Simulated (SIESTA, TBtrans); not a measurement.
**Green-function transport: 9 atomic layers of AlAs(001), As-terminated, between Pd(100) leads (relaxed at zero bias, lead layers held)**

A study of how the conductance of 9 atomic layers of AlAs(001), As-terminated, between Pd(100) leads (relaxed at zero bias, lead layers held) changes with the level of theory. The current runs along the third cell vector; the first and last atoms are layers of the leads.

Method: PBE, numerical atomic orbitals (DZP), PseudoDojo norm-conserving files converted to PSML; other levels are named step by step, in the first sound run; inputs show where later runs differ, in SIESTA 5.4.2 and TBtrans 5.4.2.

In doubt: a PseudoDojo file used here is known to give poor structures and forces, which bears on pressures, cells, forces and phonons.

**1. Starting point**

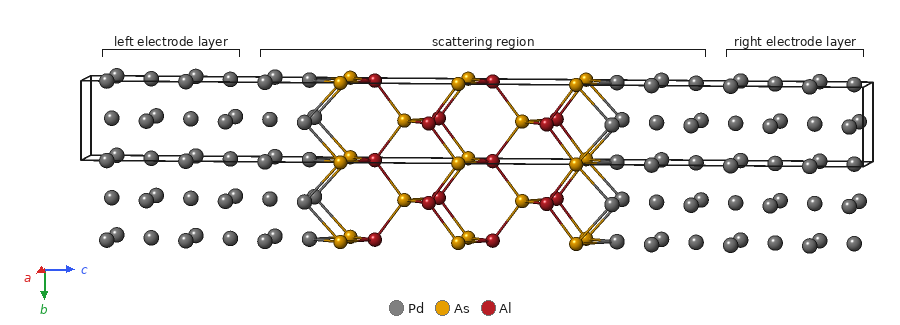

The cell as given, from the side, with the c axis across the page (palladium grey, arsenic orange, aluminium red). 1×2×1 cells are drawn. Some periodic images of atoms are drawn too.

The cell holds 35 atoms: 26 Pd, 5 As and 4 Al. Cell: a = 3.940 Å, b = 3.940 Å, c = 38.959 Å, α = 90.0°, β = 90.0°, γ = 90.0°. Regions: left electrode layer, 8 atoms (8 Pd); scattering region, 19 atoms (10 Pd, 5 As and 4 Al); right electrode layer, 8 atoms (8 Pd). The structure's axis is c.

**2. Relaxing the channel**

The cell was put together by a script, and a conductance hangs on how the channel binds, so the channel relaxes first, in a cell of fixed length. The input lists the atoms that are held; the electrode layers are among them, since they must match the electrode run.

Input file RELAX.fdf:

```
SystemLabel RELAX
NumberOfAtoms 35
NumberOfSpecies 3
%block ChemicalSpeciesLabel
  1 46 Pd
  2 33 As
  3 13 Al
%endblock ChemicalSpeciesLabel
LatticeConstant 1.0 Ang
%block LatticeVectors
  3.940000 0.000000 0.000000
  0.000000 3.940000 0.000000
  0.000000 0.000000 38.959142
%endblock LatticeVectors
AtomicCoordinatesFormat Ang
%block AtomicCoordinatesAndAtomicSpecies
  0.000000 0.000000 0.985000 1
  1.970000 1.970000 0.985000 1
  1.970000 0.000000 2.955000 1
  0.000000 1.970000 2.955000 1
  0.000000 0.000000 4.925000 1
  1.970000 1.970000 4.925000 1
  1.970000 0.000000 6.895000 1
  0.000000 1.970000 6.895000 1
  0.000000 0.000000 8.865000 1
  1.970000 1.970000 8.865000 1
  1.970000 0.000000 10.835000 1
  0.000000 1.970000 10.835000 1
  0.000000 0.000000 12.622372 2
  1.970000 0.000000 14.090422 3
  1.970000 1.970000 15.558472 2
  0.000000 1.970000 17.026521 3
  0.000000 0.000000 18.494571 2
  1.970000 0.000000 19.962621 3
  1.970000 1.970000 21.430670 2
  0.000000 1.970000 22.898720 3
  0.000000 0.000000 24.366770 2
  1.970000 0.000000 26.154142 1
  0.000000 1.970000 26.154142 1
  0.000000 0.000000 28.124142 1
  1.970000 1.970000 28.124142 1
  1.970000 0.000000 30.094142 1
  0.000000 1.970000 30.094142 1
  0.000000 0.000000 32.064142 1
  1.970000 1.970000 32.064142 1
  1.970000 0.000000 34.034142 1
  0.000000 1.970000 34.034142 1
  0.000000 0.000000 36.004142 1
  1.970000 1.970000 36.004142 1
  1.970000 0.000000 37.974142 1
  0.000000 1.970000 37.974142 1
%endblock AtomicCoordinatesAndAtomicSpecies
XC.Functional GGA
XC.Authors PBE
PAO.BasisSize DZP
PAO.EnergyShift 0.01 Ry
PAO.SplitNorm 0.15
Mesh.Cutoff 200 Ry
ElectronicTemperature 1200 K
Spin non-polarized
MaxSCFIterations 100
SCF.MustConverge false
SCF.DM.Tolerance 0.001
SCF.H.Tolerance 0.01 eV
SCF.Mixer.Method Pulay
SCF.Mixer.Weight 0.1
SCF.Mixer.History 8
WriteMullikenPop 1
%block kgrid.MonkhorstPack
  4 0 0 0.0
  0 4 0 0.0
  0 0 1 0.0
%endblock kgrid.MonkhorstPack
Diag.ParallelOverK true
MD.TypeOfRun Broyden
MD.Steps 14
MD.MaxForceTol 0.1 eV/Ang
MD.MaxDispl 0.15 Ang
Geometry.Must.Converge false
WriteForces true
WriteMDXmol true
%block Geometry.Constraints
  atom [1 -- 8]
  atom [28 -- 35]
%endblock Geometry.Constraints
```

Launch:

```console
$ OMP_NUM_THREADS=1 mpirun -n 4 siesta RELAX.fdf > relax.out
```

Log:

```text
[set-up: chosen lines alone; mixer, timer, moment and ruler lines and repeats of a warning are left out throughout]
                           *  WELCOME TO SIESTA  *
reinit: Reading from file RELAX.fdf
reinit: System Label: RELAX
Semicore shell(s) with  8 electrons included in the valence for Pd
Semicore shell(s) with 10 electrons included in the valence for As
%block PAO.Basis                 # Define Basis set
# WARNING: This information might be incomplete!
Pd                    5                    # Species label, number of l-shells
 n=4   0   1                         # n, l, Nzeta
   2.568
   1.000
 n=5   0   2                         # n, l, Nzeta
   7.504      5.540
   1.000      1.000
 n=4   1   1                         # n, l, Nzeta
   2.914
   1.000
 n=5   1   1                         # n, l, Nzeta
   7.504
   1.000
 n=4   2   2                         # n, l, Nzeta
   4.908      3.224
   1.000      1.000
As                    4                    # Species label, number of l-shells
 n=4   0   2                         # n, l, Nzeta
   4.878      3.442
   1.000      1.000
 n=4   1   2                         # n, l, Nzeta
   6.330      4.543
   1.000      1.000
 n=3   2   1                         # n, l, Nzeta
   2.547
   1.000
 n=4   2   1                         # n, l, Nzeta
   6.330
   1.000
Al                    2                    # Species label, number of l-shells
 n=3   0   2                         # n, l, Nzeta
   6.130      4.449
   1.000      1.000
 n=3   1   2 P   1                   # n, l, Nzeta, Polarization, NzetaPol
   7.969      5.883
   1.000      1.000
%endblock PAO.Basis
siesta: System type = bulk
initatomlists: Number of atoms, orbitals, and projectors:     35   636   630
redata: Spin configuration                          = none
redata: Mesh Cutoff                                 =   200.0000 Ry
redata: Max. number of SCF Iter                     =      100
Total number of electrons:   555.000000
siesta: k-grid: Number of k-points = 11
  [ 1 -- 8 ]
  [ 28 -- 35 ]
                        Begin Broyden opt. move =      0
Attempting to read DM from file... Failed...
InitMesh: MESH = 36 x 36 x 360 = 466560
InitMesh: Mesh cutoff (required, used) =   200.000   230.736 Ry
[...]
iscf     Eharris(eV)        E_KS(eV)     FreeEng(eV)     dDmax    Ef(eV) dHmax(eV)
   scf:    1  -110222.820888  -110449.769327  -110451.354261  1.319895 -4.760376 46.672150
   scf:    2     -429.178599   -74651.685002   -74653.070981  1.285595 -2.322655**********
   scf:    3  -105916.293947  -110177.745980  -110179.082440  1.278537 -4.487958109.596432
   scf:    4  -110490.507701  -110504.214530  -110505.869308  0.202641 -4.785392  9.632922
   scf:    5  -110471.834818  -110498.011998  -110499.663822  0.051811 -4.793697 24.870288
   scf:    6  -110488.066206  -110500.227952  -110501.879281  0.019513 -4.795300 21.324979
   scf:    7  -110508.149532  -110506.974566  -110508.610614  0.037790 -4.821654 13.132040
   scf:    8  -110509.487218  -110509.483254  -110511.122848  0.040041 -4.861563  7.584424
   scf:    9  -110510.001766  -110510.666809  -110512.306850  0.017979 -4.873733  5.480583
   scf:   10  -110511.973912  -110511.576700  -110513.210401  0.032794 -4.919164  2.614097
   scf:   11  -110511.766241  -110511.738564  -110513.366784  0.017379 -4.946347  0.420146
   scf:   12  -110511.703181  -110511.735573  -110513.363343  0.004011 -4.952031  0.837763
[... 96 or more further cycles, with the geometry moves between them ...]
   scf:    8  -110512.054196  -110512.031399  -110513.616998  0.004394 -4.903154  0.915018
   scf:    9  -110511.999193  -110512.030260  -110513.615465  0.002043 -4.904920  0.921568
   scf:   10  -110512.046018  -110512.039865  -110513.624832  0.000638 -4.906058  0.691979
   scf:   11  -110512.046934  -110512.049511  -110513.634265  0.001206 -4.907449  0.134566
   scf:   12  -110512.048822  -110512.049310  -110513.634371  0.000331 -4.906934  0.093434
   scf:   13  -110512.049411  -110512.049405  -110513.634545  0.000154 -4.907151  0.036370
   scf:   14  -110512.049272  -110512.049356  -110513.634495  0.000088 -4.907185  0.063777
   scf:   15  -110512.049221  -110512.049311  -110513.634570  0.000138 -4.907163  0.022944
   scf:   16  -110512.049158  -110512.049263  -110513.634533  0.000087 -4.907159  0.044747
   scf:   17  -110512.049131  -110512.049221  -110513.634584  0.000125 -4.907203  0.011551
   scf:   18  -110512.049240  -110512.049237  -110513.634581  0.000060 -4.907205  0.012294
   scf:   19  -110512.049143  -110512.049195  -110513.634588  0.000064 -4.907209  0.004119
SCF Convergence by DM+H criterion
max |DM_out - DM_in|         :     0.0000636484
max |H_out - H_in|      (eV) :     0.0041194195
SCF cycle converged after 19 iterations
[...]
siesta: E_KS(eV) =          -110512.0492
[...]
Max    0.082598    constrained
[...]
outcoor: Relaxed atomic coordinates (Ang):
[...]
siesta: Final energy (eV):
siesta:  Band Struct. =  -17501.242653
siesta:       Kinetic =   42589.434972
siesta:       Hartree =  232896.930465
siesta:         Edftu =       0.000000
siesta:       Eso     =       0.000000
siesta:    Ext. field =       0.000000
siesta:         Exch. =  -17283.280496
siesta:         Corr. =   -1029.133004
siesta:     Bulk bias =       0.000000
siesta:   Exch.-corr. =  -18312.413499
siesta:  Ion-electron = -511211.215829
siesta:       Ion-ion =  143525.214697
siesta:       Ekinion =       0.000000
siesta: D3 dispersion =       0.000000
siesta:         Total = -110512.049195
siesta:         Fermi =      -4.907209
[...]
WARNING: BASIS_ENTHALPY and BASIS_HARRIS_ENTHALPY files are deprecated. They will be removed in future releases.
[...]
Job completed
Job completed
```

Wall time 19 min (4 MPI ranks of Intel Xeon Platinum 8259CL at 2.50GHz (Skylake/Cascade Lake), shared host); peak memory 1.4 GiB.

The steps of the relaxation:

| step | energy less that of the first step (eV) |
| --- | --- |
| 1 | 0.0000 |
| 2 | -0.1067 |
| 3 | -0.2843 |
| 4 | -0.2877 |

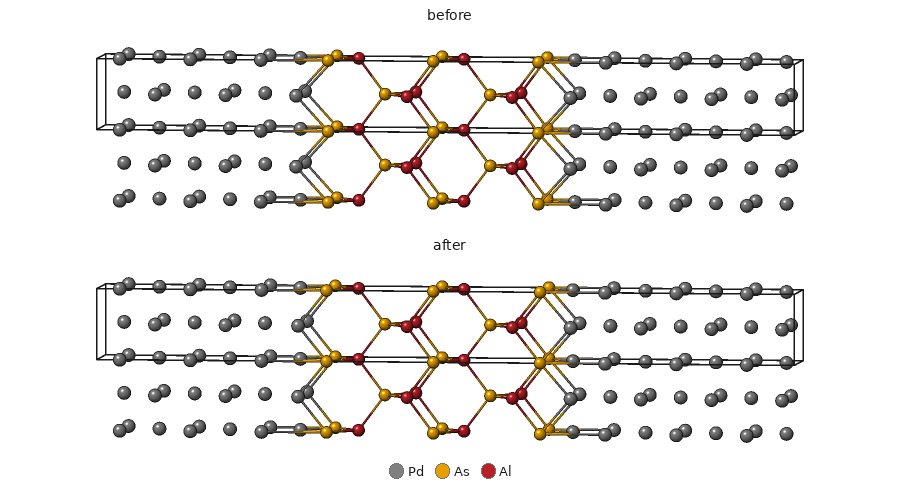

Before and after, at one scale.

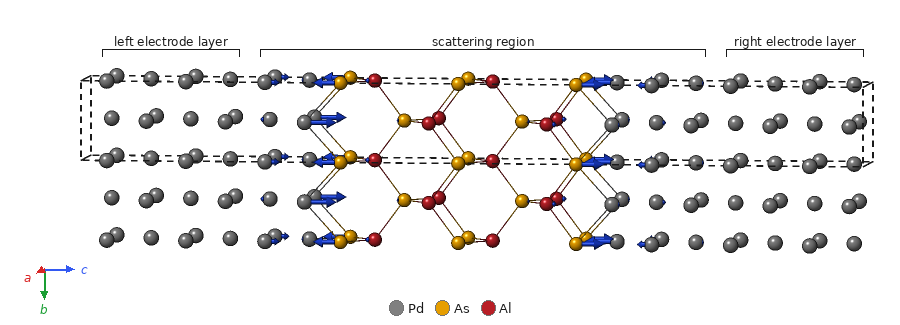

Displacements in the relaxation, exaggerated; the longest in the cell stands for 0.11 Å. 1×2×1 cells are drawn. Some periodic images of atoms are drawn too.

The atoms that moved most (Å):

| atom | dx | dy | dz | length |
| --- | --- | --- | --- | --- |
| Pd22 | 0.000 | 0.000 | -0.110 | 0.110 |
| Pd12 | 0.000 | 0.000 | 0.109 | 0.109 |
| As21 | 0.000 | 0.000 | 0.095 | 0.095 |
| As13 | 0.000 | 0.000 | -0.093 | 0.093 |
| Pd9 | 0.000 | 0.000 | 0.036 | 0.036 |
| Pd24 | 0.000 | 0.000 | -0.036 | 0.036 |
| Al20 | 0.000 | 0.000 | 0.018 | 0.018 |
| Al14 | 0.000 | 0.000 | -0.018 | 0.018 |

Final coordinates:

```xyz
35
Lattice="3.9400 0.0000 0.0000 0.0000 3.9400 0.0000 0.0000 0.0000 38.9591" Properties=species:S:1:pos:R:3 pbc="T T T"
Pd    0.0000    0.0000    0.9850
Pd    1.9700    1.9700    0.9850
Pd    1.9700    0.0000    2.9550
Pd    0.0000    1.9700    2.9550
Pd    0.0000    0.0000    4.9250
Pd    1.9700    1.9700    4.9250
Pd    1.9700    0.0000    6.8950
Pd    0.0000    1.9700    6.8950
Pd    0.0000    0.0000    8.9008
Pd    1.9700    1.9700    8.8505
Pd    1.9700    0.0000   10.8275
Pd    0.0000    1.9700   10.9444
As    0.0000    0.0000   12.5297
Al    1.9700    0.0000   14.0728
As    1.9700    1.9700   15.5504
Al    0.0000    1.9700   17.0269
As    0.0000    0.0000   18.4951
Al    1.9700    0.0000   19.9629
As    1.9700    1.9700   21.4395
Al    0.0000    1.9700   22.9168
As    0.0000    0.0000   24.4614
Pd    1.9700    0.0000   26.0440
Pd    0.0000    1.9700   26.1616
Pd    0.0000    0.0000   28.0886
Pd    1.9700    1.9700   28.1380
Pd    1.9700    0.0000   30.1011
Pd    0.0000    1.9700   30.0886
Pd    0.0000    0.0000   32.0641
Pd    1.9700    1.9700   32.0641
Pd    1.9700    0.0000   34.0341
Pd    0.0000    1.9700   34.0341
Pd    0.0000    0.0000   36.0041
Pd    1.9700    1.9700   36.0041
Pd    1.9700    0.0000   37.9741
Pd    0.0000    1.9700   37.9741
```

Numbers from this step:

| Property | Result |
| --- | --- |
| free energy | -110513.6346 eV |
| Fermi energy | -4.907 eV |
| orbitals | 636 |
| largest force component on a free atom | 0.08260 eV/Å |
| geometry steps | 5 |

The path lists 4 of the run's 5 geometries; the energy of the last one is missing from the table. From the first geometry to the last the energy changes by -0.300 eV.

**3. One principal layer of the lead**

This step: PBE, numerical atomic orbitals (DZP), PseudoDojo norm-conserving files converted to PSML; periodic bulk run (SIESTA 5.4.2).

System of this step: principal layer of the lead. The cell holds 8 atoms: 8 Pd. Cell: a = 3.940 Å, b = 3.940 Å, c = 7.880 Å, α = 90.0°, β = 90.0°, γ = 90.0°. The structure's axis is c.

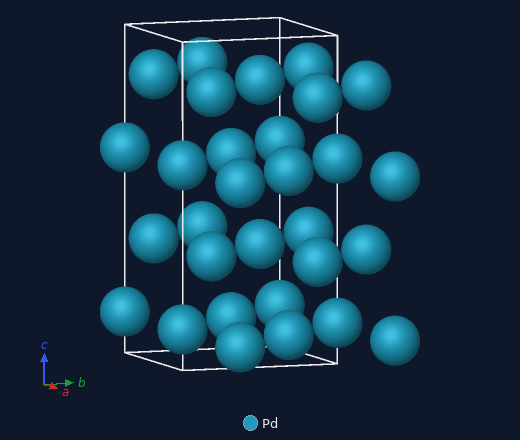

The cell of this step (palladium blue). 2×1×1 cells are drawn. Some periodic images of atoms are drawn too.

The half-infinite leads enter through self-energies, which come from the Hamiltonian of one bulk principal layer. This run also gives the lead's Fermi level, to which the junction is matched.

Input file ELEC.fdf:

```
SystemLabel ELEC
NumberOfAtoms 8
NumberOfSpecies 3
%block ChemicalSpeciesLabel
  1 46 Pd
  2 33 As
  3 13 Al
%endblock ChemicalSpeciesLabel
LatticeConstant 1.0 Ang
%block LatticeVectors
  3.940000 0.000000 0.000000
  0.000000 3.940000 0.000000
  0.000000 0.000000 7.880000
%endblock LatticeVectors
AtomicCoordinatesFormat Ang
%block AtomicCoordinatesAndAtomicSpecies
  0.000000 0.000000 0.985000 1
  1.970000 1.970000 0.985000 1
  1.970000 0.000000 2.955000 1
  0.000000 1.970000 2.955000 1
  0.000000 0.000000 4.925000 1
  1.970000 1.970000 4.925000 1
  1.970000 0.000000 6.895000 1
  0.000000 1.970000 6.895000 1
%endblock AtomicCoordinatesAndAtomicSpecies
XC.Functional GGA
XC.Authors PBE
PAO.BasisSize DZP
PAO.EnergyShift 0.01 Ry
PAO.SplitNorm 0.15
Mesh.Cutoff 300 Ry
ElectronicTemperature 300 K
Spin non-polarized
MaxSCFIterations 200
SCF.MustConverge true
SCF.DM.Tolerance 0.0001
SCF.H.Tolerance 0.001 eV
SCF.Mixer.Method Pulay
SCF.Mixer.Weight 0.05
SCF.Mixer.History 10
WriteMullikenPop 1
%block kgrid.MonkhorstPack
  8 0 0 0.0
  0 8 0 0.0
  0 0 12 0.0
%endblock kgrid.MonkhorstPack
Diag.ParallelOverK true
TS.HS.Save true
TS.DE.Save true
```

Launch:

```console
$ OMP_NUM_THREADS=1 mpirun -n 4 siesta ELEC.fdf > periodic.lead.out
```

Log:

```text
[set-up: chosen lines alone; mixer, timer, moment and ruler lines and repeats of a warning are left out throughout]
                           *  WELCOME TO SIESTA  *
reinit: Reading from file ELEC.fdf
reinit: System Label: ELEC
Semicore shell(s) with  8 electrons included in the valence for Pd
Semicore shell(s) with 10 electrons included in the valence for As
%block PAO.Basis                 # Define Basis set
# WARNING: This information might be incomplete!
Pd                    5                    # Species label, number of l-shells
 n=4   0   1                         # n, l, Nzeta
   2.568
   1.000
 n=5   0   2                         # n, l, Nzeta
   7.504      5.540
   1.000      1.000
 n=4   1   1                         # n, l, Nzeta
   2.914
   1.000
 n=5   1   1                         # n, l, Nzeta
   7.504
   1.000
 n=4   2   2                         # n, l, Nzeta
   4.908      3.224
   1.000      1.000
As                    4                    # Species label, number of l-shells
 n=4   0   2                         # n, l, Nzeta
   4.878      3.442
   1.000      1.000
 n=4   1   2                         # n, l, Nzeta
   6.330      4.543
   1.000      1.000
 n=3   2   1                         # n, l, Nzeta
   2.547
   1.000
 n=4   2   1                         # n, l, Nzeta
   6.330
   1.000
Al                    2                    # Species label, number of l-shells
 n=3   0   2                         # n, l, Nzeta
   6.130      4.449
   1.000      1.000
 n=3   1   2 P   1                   # n, l, Nzeta, Polarization, NzetaPol
   7.969      5.883
   1.000      1.000
%endblock PAO.Basis
siesta: System type = bulk
initatomlists: Number of atoms, orbitals, and projectors:      8   152   144
redata: Spin configuration                          = none
redata: Mesh Cutoff                                 =   300.0000 Ry
redata: Max. number of SCF Iter                     =      200
Total number of electrons:   144.000000
siesta: k-grid: Number of k-points = 424
Attempting to read DM from file... Failed...
InitMesh: MESH = 48 x 48 x 90 = 207360
InitMesh: Mesh cutoff (required, used) =   300.000   360.524 Ry
[...]
iscf     Eharris(eV)        E_KS(eV)     FreeEng(eV)     dDmax    Ef(eV) dHmax(eV)
   scf:    1   -29450.066745   -29485.292288   -29485.331885  0.466571 -4.824968  2.659064
   scf:    2   -29486.029107   -29485.668581   -29485.708199  0.018758 -4.911695  2.321378
   scf:    3   -29487.309479   -29486.851104   -29486.894308  0.125806 -5.512921  0.027051
   scf:    4   -29486.844147   -29486.848241   -29486.892102  0.005801 -5.543916  0.088212
   scf:    5   -29486.850481   -29486.850116   -29486.894755  0.006351 -5.534620  0.002425
   scf:    6   -29486.848280   -29486.849372   -29486.894193  0.002843 -5.549142  0.050518
   scf:    7   -29486.850559   -29486.850156   -29486.894754  0.002949 -5.534422  0.003205
   scf:    8   -29486.850126   -29486.850141   -29486.894756  0.000171 -5.535404  0.000373
mix: Pulay -- inversion failed, > SVD [rank/size] 4 / 7
   scf:    9   -29486.850151   -29486.850146   -29486.894756  0.000036 -5.535517  0.000169
SCF Convergence by DM+H criterion
max |DM_out - DM_in|         :     0.0000364097
max |H_out - H_in|      (eV) :     0.0001686505
SCF cycle converged after 9 iterations
[...]
siesta: E_KS(eV) =           -29486.8501
[...]
Max    0.006461    constrained
[...]
siesta: Final energy (eV):
siesta:  Band Struct. =   -4726.572083
siesta:       Kinetic =    9874.526494
siesta:       Hartree =    5747.681125
siesta:         Edftu =       0.000000
siesta:       Eso     =       0.000000
siesta:    Ext. field =       0.000000
siesta:         Exch. =   -4340.853570
siesta:         Corr. =    -261.008607
siesta:     Bulk bias =       0.000000
siesta:   Exch.-corr. =   -4601.862176
siesta:  Ion-electron =  -22291.705190
siesta:       Ion-ion =  -18215.490399
siesta:       Ekinion =       0.000000
siesta: D3 dispersion =       0.000000
siesta:         Total =  -29486.850146
siesta:         Fermi =      -5.535517
[...]
WARNING: BASIS_ENTHALPY and BASIS_HARRIS_ENTHALPY files are deprecated. They will be removed in future releases.
[...]
Mulliken Atomic Populations:
Atom #   charge [q] valence [e]  Species
     1     0.000000   18.000000  Pd
     2     0.000000   18.000000  Pd
     3     0.000000   18.000000  Pd
     4     0.000000   18.000000  Pd
     5    -0.000000   18.000000  Pd
     6    -0.000000   18.000000  Pd
     7    -0.000000   18.000000  Pd
     8    -0.000000   18.000000  Pd
--------------------
 Total    -0.000000
[...]
Job completed
Job completed
```

Elapsed: 60 s, on 4 MPI ranks; peak memory 0.92 GiB.

This step gave:

* free energy: -29486.8948 eV
* Fermi energy: -5.536 eV
* orbitals: 152
* largest coupling past the next principal layer: 0 eV

SIESTA lists orbital radii in bohr. The longest on the lead's atoms, 7.50 bohr, is 3.97 Å, so two such orbitals overlap up to 7.94 Å; the nearest atoms of layers two apart are 10.05 Å apart. The projectors of the pseudopotentials let the Hamiltonian reach a little farther than the overlap.

The open system couples each principal layer to its neighbours alone. The stored Hamiltonian has no element past the next layer.

(Part 1 of 3 ends here.)

[Logs are printed without paths, hosts, clocks, repeated set-up lines and the standing remarks that a program may print on its own settings, such as how far it seeks lower states.]

[Hosts, paths, dates, database ids (printed as entryN), source tags and the programs' standing remarks are cut or masked in the printed files.]

[The hand estimate by Mott's formula is printed only where it lies within 25 % of the full integral.]
